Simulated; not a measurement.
# TiSi₂N₄, ZrSi₂N₄ and HfSi₂N₄: how the bands change down the column

TiSi₂N₄, ZrSi₂N₄ and HfSi₂N₄ in single layers of one structure, each calculated with the PBE functional. They differ in one element alone, Ti, Zr and Hf, which stand in one column of the periodic table. Each panel has its zero at its own valence-band top.

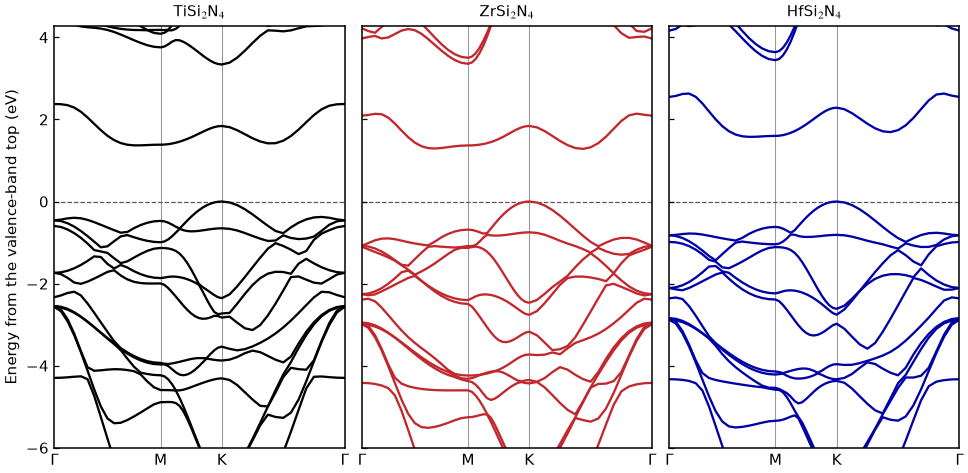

| compound | a (Å) | gap on the path (eV) | kind | valence top | conduction bottom |
| --- | --- | --- | --- | --- | --- |
| TiSi₂N₄ | 2.92 | 1.37 | indirect | K | between M and Γ (about 25 % of the way from M) |
| ZrSi₂N₄ | 3.03 | 1.28 | indirect | K | between K and Γ (about 44 % of the way from K) |
| HfSi₂N₄ | 3.02 | 1.57 | indirect | K | between M and Γ (about 25 % of the way from M) |

The gap doesn't follow the column: TiSi₂N₄ has 1.37 eV, ZrSi₂N₄ has 1.28 eV and HfSi₂N₄ has 1.57 eV. All three gaps are indirect on this path. Spin–orbit coupling is left out, which matters most for the heaviest of them.

Wall times of the underlying runs (SCF, bands and DOS, PBE-D3(BJ), 7 atoms, k-mesh 18×18×1, cutoff 420 eV), on shared hosts:

| formula | hardware | wall time |
| --- | --- | --- |
| TiSi2N4 | 2 threads of Arm Neoverse V2 | 22 s |
| ZrSi2N4 | 2 threads of Arm Neoverse V2 | 22 s |
| HfSi2N4 | 2 threads of Arm Neoverse N1 | 93 s |
